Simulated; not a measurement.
# Calculations on CH$_{3}$NOSSi

### Relaxation

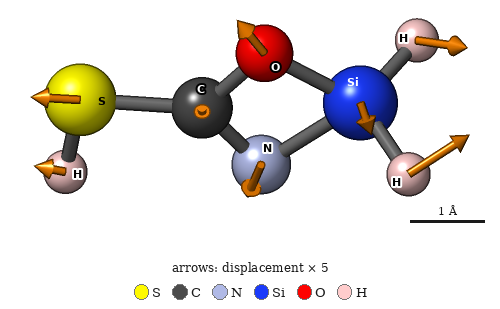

A relaxation of CH3NOSSi. The starting structure is drawn; orange arrows show the displacements, 5 times their true length. The two geometries are superimposed by the best rigid fit.

A ball-and-stick model, seen at a tilt.

The run was meant to prepare an end point of a later path (hydrogen shift) calculation, from a guessed geometry; whether the relaxed structure still is that end point isn't judged here.

Level of theory: UKS BLYP-D4/STO-3G. Set-up: collinear spin; force threshold 0.02 eV/Å; at most 50 steps.

What happened in the run?

Answer. An H atom moves most after the best rigid fit: 0.20 Å. By element the largest moves are H 0.20 Å, N 0.17 Å, S 0.14 Å, O 0.13 Å, Si 0.10 Å, C 0.05 Å. Among the contacts that change: O–Si 1.614 → 1.817 Å, C–S 1.654 → 1.793 Å, N–Si 1.766 → 1.871 Å, C–O 1.365 → 1.454 Å. Among the angles between lasting bonds that change: H–Si–H 121.8° → 109.8°, N–Si–H 107.8° → 119.2°, N–C–O 103.8° → 114.3°. Over 6 accepted moves (7 points after the start) the energy falls by 177.9 kJ/mol. Largest force component: 9.9 eV/Å at the start, 0.0024 eV/Å at the end. The line search rejected the trial step at point 4 of the run, counted from 0.

Limits of the set-up: STO-3G is a minimal basis, so the numbers are rough.

### Relaxation

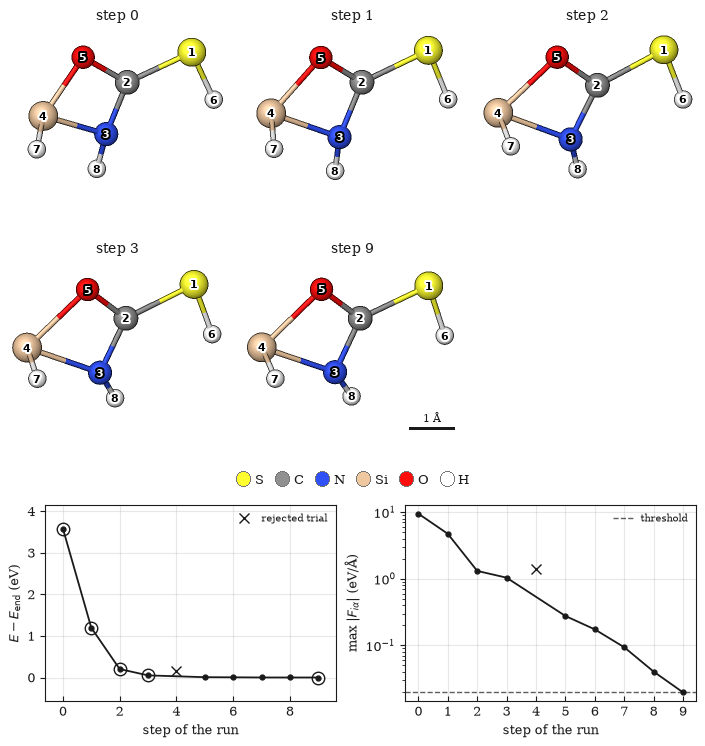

Frames of a relaxation of CH3NOSSi, marked on the history of the run. Style: ball-and-stick. Shown at a tilt.

The run was meant to prepare an end point of a later path (hydrogen shift) calculation, from a guessed geometry; whether the relaxed structure still is that end point isn't judged here.

These are results of an electronic-structure code, UKS BLYP-D4/STO-3G, not measurements. (collinear spin; force threshold 0.02 eV/Å; at most 50 steps)

What happens along the run?

Answer. Over 8 accepted moves (9 points after the start) the energy falls by 3.585 eV. The largest force component goes from 9.5 to 0.02 eV/Å. The line search rejected the trial step at point 4 of the run, counted from 0. H8 moves most after the best rigid fit: 0.48 Å. By element the largest moves are H 0.48 Å, Si 0.38 Å, N 0.20 Å, O 0.19 Å, C 0.12 Å, S 0.12 Å. Near-neighbour distances that change, for instance: Si4–O5 1.614 → 1.921 Å, N3–Si4 1.766 → 1.926 Å, S1–C2 1.654 → 1.805 Å, C2–N3 1.310 → 1.389 Å. Among the angles between lasting bonds that change: C2–N3–H8 155.3° → 119.4°, Si4–N3–H8 110.2° → 140.9°, O5–Si4–H7 116.1° → 91.5°. The run took 41 s on 1 thread of Arm Neoverse V1, with other jobs on the host, peak memory 0.19 GiB. From step 0 to 1: Si4 moves most (0.19 Å), energy −2.386 eV. From step 1 to 2: H8 moves most (0.19 Å), energy −0.995 eV. From step 2 to 3: H8 moves most (0.19 Å), energy −0.153 eV. From step 3 to 9: H7 moves most (0.08 Å), energy −0.051 eV.

| step | E − E(0), eV | largest force component, eV/Å | note |
| --- | --- | --- | --- |
| 0 | 0.0000 | 9.4916 |  |
| 1 | -2.3860 | 4.7357 |  |
| 2 | -3.3810 | 1.3126 |  |
| 3 | -3.5335 | 1.0392 |  |
| 4 | -3.4359 | 1.4083 | rejected |
| 5 | -3.5770 | 0.2765 |  |
| 6 | -3.5799 | 0.1739 |  |
| 7 | -3.5838 | 0.0938 |  |
| 8 | -3.5844 | 0.0405 |  |
| 9 | -3.5846 | 0.0197 |  |

Limits of the set-up: STO-3G is a minimal basis, so the numbers are rough.

### Path

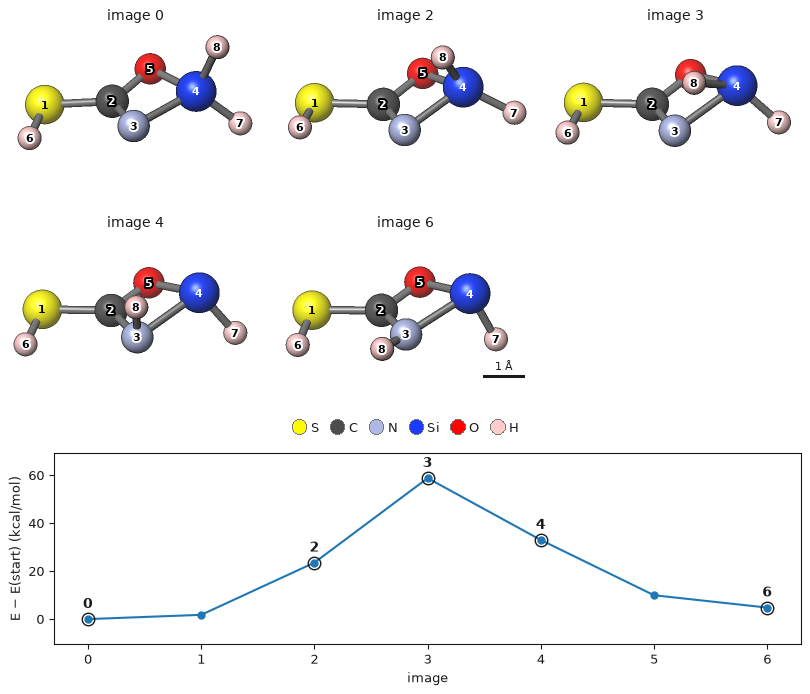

A nudged-elastic-band calculation for CH3NOSSi. Images are numbered from 0 (start) to 6 (end). The picture is a ball-and-stick view, seen from a free direction.

Theory: UKS BLYP-D4/STO-3G. Set-up: 5 movable images; climbing image; force threshold 0.05 eV/Å; iteration limit 60; starting path through a guess of the saddle point.

**Describe the mechanism and the energy profile.**

The highest point, image 3, lies 58.8 kcal/mol above the start and 54.0 kcal/mol above the end; the end is at +4.8 kcal/mol relative to the start. A hydrogen atom shifts from one atom to another. Breaking: Si4–H8 (1.46 → 1.60 at the top → 2.83 Å). Forming: N3–H8 (2.88 → 1.49 at the top → 1.06 Å). The band converged in 10 iterations. The largest component of the band force went from 16 to 0.029 eV/Å. The climbing image converged on the top of the path. Its vibrational analysis gives one imaginary mode (1281i cm⁻¹), as a transition state must have.

Limits of the set-up: STO-3G is a minimal basis, so the numbers are rough.

Cost: 2.5 min on 1 thread of Arm Neoverse V1, with other jobs on the host, peak memory 0.12 GiB.
